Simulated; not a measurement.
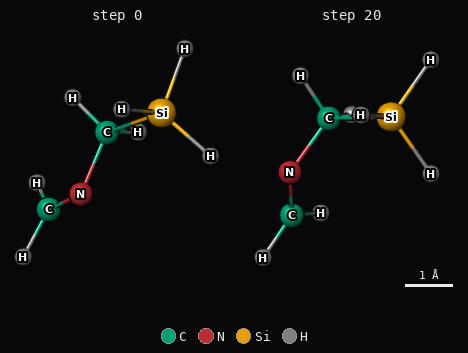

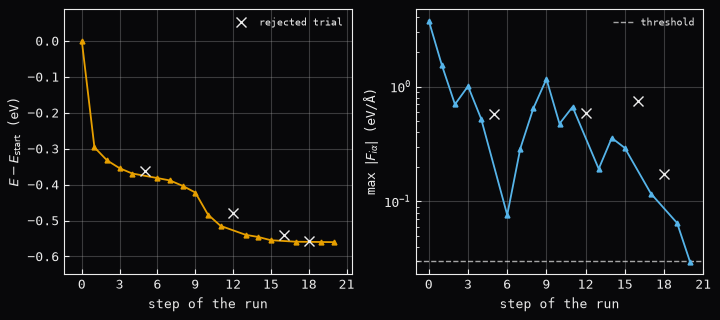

First and last geometry of a relaxation of C2H7NSi (coarse preliminary run), with the history of the run. The picture is a ball-and-stick view, seen from a free direction.

The start comes from a force field.

These are results of RKS PBE-D4/def2-SVP, not measurements.

Input file:
```yaml
crystal:
  periodic: [false, false, false]
  atoms:
    - {symbol: C, position_ang: [-0.823700, 1.867400, 0.535700]}
    - {symbol: N, position_ang: [-0.409200, 1.024600, -0.284500]}
    - {symbol: C, position_ang: [-0.004400, -0.204600, 0.376900]}
    - {symbol: Si, position_ang: [0.763200, -1.416500, -0.866200]}
    - {symbol: H, position_ang: [-1.226200, 2.871000, 0.114000]}
    - {symbol: H, position_ang: [-0.942600, 1.781700, 1.614200]}
    - {symbol: H, position_ang: [-0.787700, -0.660600, 0.926500]}
    - {symbol: H, position_ang: [0.855100, 0.035400, 1.112300]}
    - {symbol: H, position_ang: [1.879300, -0.871700, -1.540200]}
    - {symbol: H, position_ang: [-0.350500, -1.817600, -1.827200]}
    - {symbol: H, position_ang: [1.112100, -2.666200, -0.140900]}
basis:
  gaussian: {orbitals: def2-SVP}
hamiltonian: {xc: pbe, dispersion: d4}
relax: {f_tol: 0.03, max_steps: 200}
```

Read the history and describe the run.

Answer. It converged. The largest move after the best rigid fit is that of H6, 1.25 Å. By element the largest moves are H 1.25 Å, N 0.71 Å, C 0.40 Å, Si 0.15 Å. Near-neighbour distances that change, for instance: Si4–H9 1.413 → 1.504 Å, C1–H5 1.161 → 1.108 Å, C3–H7 1.060 → 1.113 Å, C3–H8 1.156 → 1.122 Å. Among the angles between lasting bonds that change: C1–N2–C3 111.4° → 119.1°, N2–C3–H8 108.7° → 114.7°, Si4–C3–H7 111.3° → 105.6°. Among other motions, groups turn about N2–C3 by about 70°. The energy falls by 0.560 eV in 16 accepted moves (20 points after the start). Largest force component: 3.7 eV/Å at the start, 0.03 eV/Å at the end. The line search rejected the trial steps at points 5, 12, 16, 18 of the run, counted from 0. The run took of the order of 110 core-seconds on a shared host.
